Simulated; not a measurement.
# Geometry relaxation of GeH$_{3}$

GeH$_{3}$, multiplicity 2, computed with B3LYP/def2-SVP, UKS.

Figures and captions count atoms from 1; the log counts them from 0 in places.

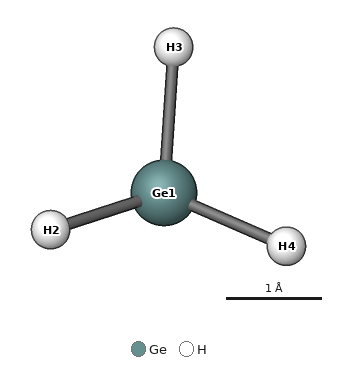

**Figure 1.** The starting structure (ball-and-stick view, seen at a tilt; atoms are numbered from 1 in the order of the input). Sticks mark near contacts.

### Input
```yaml
basis:
  gaussian:
    orbitals: def2-SVP
crystal:
  periodic: [false, false, false]
  atoms:
    - symbol: Ge
      position_ang: [0.581500, -0.662200, 0.842700]
    - symbol: H
      position_ang: [0.711200, 0.201700, 2.106100]
    - symbol: H
      position_ang: [1.981500, -1.135500, 0.415600]
    - symbol: H
      position_ang: [-0.284600, -1.890300, 1.160200]
magnetization:
  spin_polarized: true
  initial_magnetization: 1
hamiltonian:
  xc: {name: B3LYP}
relax: {}
```

Machine: 1 thread of Arm Neoverse V2, 112 GiB of memory available, shared host.

Launched with:
```bash
dft run run.yaml --threads 1 --pin off --max-ram 3480MiB --events-out events.jsonl --progress --plain --runs-dir runs
```

### Output
```
The last accepted step is kept in runs//last_step.txt (removed where the run ends without a failure and the disk answers)
Functional definition: B3LYP
  name "B3LYP"
  parameter a0 = 0.2
  parameter ax = 0.72
  parameter ac = 0.81
  exchange = (1 - a0 - ax)*slater_x + ax*b88_x + a0*exact_x
  correlation = (1 - ac)*vwn_rpa_c + ac*lyp_c
512 factors; integrals over basis functions are off by at most 1.1e-4 eV
mean field evaluation 1: about -56559.3627 eV, gradient 1.1e1 eV
mean field evaluation 2: about -56559.5865 eV, gradient 9.4e0 eV
mean field evaluation 4: about -56559.7596 eV, gradient 1.6e-1 eV
mean field evaluation 8: about -56559.7616 eV, gradient 5.3e-3 eV
mean field -56559.76155781 eV, -2078.5328996661 hartree, gradient 4.1e-5 eV, S^2 0.750980; 0 other end points of the search recorded, 0 dependent functions left out
the calculation of the forces begins
reference -56559.76174806 eV, -2078.5329066577 hartree; 18, 17 occupied and 29, 30 virtual orbitals, 512 factors
relax step   1: F+E_penalty+E_count = -56559.76155781 eV  Δ(F+E_penalty+E_count) = +0.000e0 eV  max|allowed force component| = 2.040e-1 eV/Å  Δτ_max = 0.0000 Å  (21 SCF iters, accepted)
these checks for a lower state are left out or cut short: starts, cluster_reference, orbital_swaps, neighbouring_geometries, increment
512 factors; integrals over basis functions are off by at most 1.0e-4 eV
mean field evaluation 16: about -56559.7703 eV, gradient 1.0e-5 eV
mean field -56559.77026886 eV, -2078.5332197915 hartree, gradient 1.8e-5 eV, S^2 0.751054; 0 other end points of the search recorded, 0 dependent functions left out
the calculation of the forces begins
reference -56559.77045985 eV, -2078.5332268100 hartree; 18, 17 occupied and 29, 30 virtual orbitals, 512 factors
relax step   2: F+E_penalty+E_count = -56559.77026886 eV  Δ(F+E_penalty+E_count) = -8.711e-3 eV  max|allowed force component| = 6.179e-2 eV/Å  Δτ_max = 0.0449 Å  (24 SCF iters, accepted)
these checks for a lower state are left out or cut short: starts, cluster_reference, orbital_swaps, neighbouring_geometries, increment
512 factors; integrals over basis functions are off by at most 1.1e-4 eV
mean field -56559.77106120 eV, -2078.5332489093 hartree, gradient 1.6e-5 eV, S^2 0.751002; 0 other end points of the search recorded, 0 dependent functions left out
the calculation of the forces begins
reference -56559.77125197 eV, -2078.5332559199 hartree; 18, 17 occupied and 29, 30 virtual orbitals, 512 factors
relax step   3: F+E_penalty+E_count = -56559.77106120 eV  Δ(F+E_penalty+E_count) = -7.923e-4 eV  max|allowed force component| = 7.678e-2 eV/Å  Δτ_max = 0.0235 Å  (25 SCF iters, accepted)
these checks for a lower state are left out or cut short: starts, cluster_reference, orbital_swaps, neighbouring_geometries, increment
512 factors; integrals over basis functions are off by at most 1.1e-4 eV
mean field -56559.77175583 eV, -2078.5332744366 hartree, gradient 5.5e-6 eV, S^2 0.751020; 0 other end points of the search recorded, 0 dependent functions left out
the calculation of the forces begins
reference -56559.77194661 eV, -2078.5332814474 hartree; 18, 17 occupied and 29, 30 virtual orbitals, 512 factors
relax step   4: F+E_penalty+E_count = -56559.77175583 eV  Δ(F+E_penalty+E_count) = -6.946e-4 eV  max|allowed force component| = 5.941e-3 eV/Å  Δτ_max = 0.0081 Å  (24 SCF iters, accepted)
512 factors; integrals over basis functions are off by at most 1.1e-4 eV
mean field evaluation 32: about -56559.6078 eV, gradient 9.3e0 eV
```

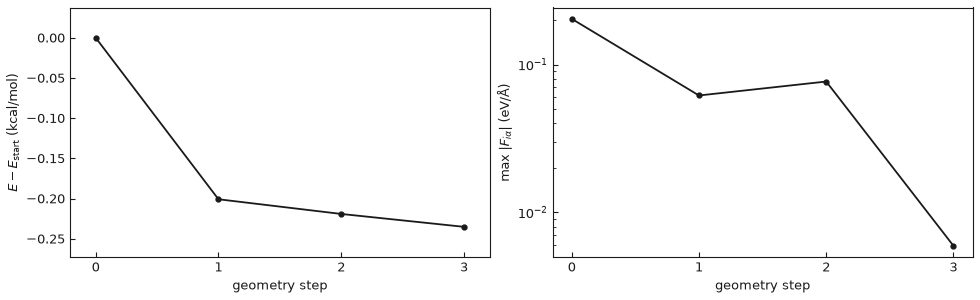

**Figure 2.** Progress of the relaxation, step by step (the first geometry is step 0 here and step 1 in the log).

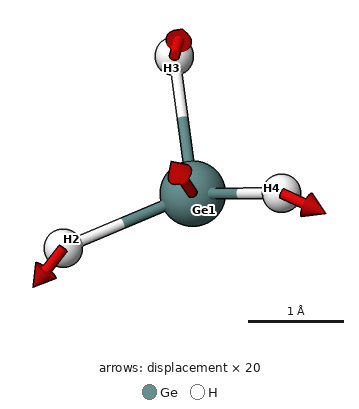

**Figure 3.** The starting structure with the displacements as red arrows, magnified 20 times (ball-and-stick view, seen at a tilt). The two geometries are laid on each other by the best rigid fit. The atom that moves furthest after the best rigid fit is Ge1 (0.029 Å). By element the largest moves are Ge 0.029 Å, H 0.027 Å. Distances before and after: Ge1–H2 1.536 → 1.548 Å. After 3 geometry steps the energy has fallen by 0.24 kcal/mol. The largest force component goes from 0.2 to 0.0059 eV/Å. (Atoms are counted from 1 in the order of the input.)

```
mean field -56559.77175583 eV, -2078.5332744366 hartree, gradient 5.5e-6 eV, S^2 0.751020; 1 other end points of the search recorded, 0 dependent functions left out
the calculation of the forces begins
reference -56559.77194661 eV, -2078.5332814474 hartree; 18, 17 occupied and 29, 30 virtual orbitals, 512 factors
Total energy: -56559.77194661 eV, -2078.5332814474 hartree
Atom 0 at     0.594934    -0.678028     0.863604 Å, force     0.002166    -0.002204     0.002646 eV/Å
Atom 1 at     0.704974     0.226911     2.114747 Å, force    -0.000177    -0.004064    -0.004582 eV/Å
Atom 2 at     1.997939    -1.133519     0.393924 Å, force    -0.005941     0.001655     0.002585 eV/Å
Atom 3 at    -0.308247    -1.901664     1.152325 Å, force     0.003953     0.004613    -0.000649 eV/Å
Dipole moment:    -0.003701     0.004685    -0.006463 e Å
```

### Trajectory as extended XYZ (Å, eV, eV/Å), 4 frames, from step=1 to step=4
```
4
Properties=species:S:1:pos:R:3:forces:R:3 step=1 energy=-56559.76156
Ge    0.5815   -0.6622    0.8427    0.0594  -0.0369   0.0208
H     0.7112    0.2017    2.1061   -0.0253   0.2040   0.1415
H     1.9815   -1.1355    0.4156    0.1620  -0.0128  -0.1422
H    -0.2846   -1.8903    1.1602   -0.1960  -0.1543  -0.0201
4
Properties=species:S:1:pos:R:3:forces:R:3 step=2 energy=-56559.77027
Ge    0.6014   -0.6862    0.8749   -0.0286   0.0418  -0.0618
H     0.7020    0.2355    2.1157    0.0157  -0.0548  -0.0117
H     2.0024   -1.1319    0.3855   -0.0377  -0.0055   0.0519
H    -0.3163   -1.9037    1.1484    0.0506   0.0186   0.0216
4
Properties=species:S:1:pos:R:3:forces:R:3 step=3 energy=-56559.77106
Ge    0.5916   -0.6737    0.8576    0.0435  -0.0555   0.0768
H     0.7060    0.2264    2.1174   -0.0108  -0.0284  -0.0617
H     2.0000   -1.1351    0.3953   -0.0629   0.0264   0.0078
H    -0.3080   -1.9038    1.1543    0.0301   0.0575  -0.0229
4
Properties=species:S:1:pos:R:3:forces:R:3 step=4 energy=-56559.77176
Ge    0.5949   -0.6780    0.8636    0.0022  -0.0022   0.0026
H     0.7050    0.2269    2.1147   -0.0002  -0.0041  -0.0046
H     1.9979   -1.1335    0.3939   -0.0059   0.0017   0.0026
H    -0.3082   -1.9017    1.1523    0.0040   0.0046  -0.0006
```

### Summary

| quantity | value |
| --- | --- |
| outcome | converged |
| total energy | −2078.533281 hartree |
| basis functions | 47 |
| largest force | 0.007 eV/Å |
| ⟨S²⟩ | 0.751 |
| SCF solution under orbital rotations | stable |
| dipole moment | 0.04 D |
| wall time | 5.4 s |
| peak memory | 0.11 GiB |
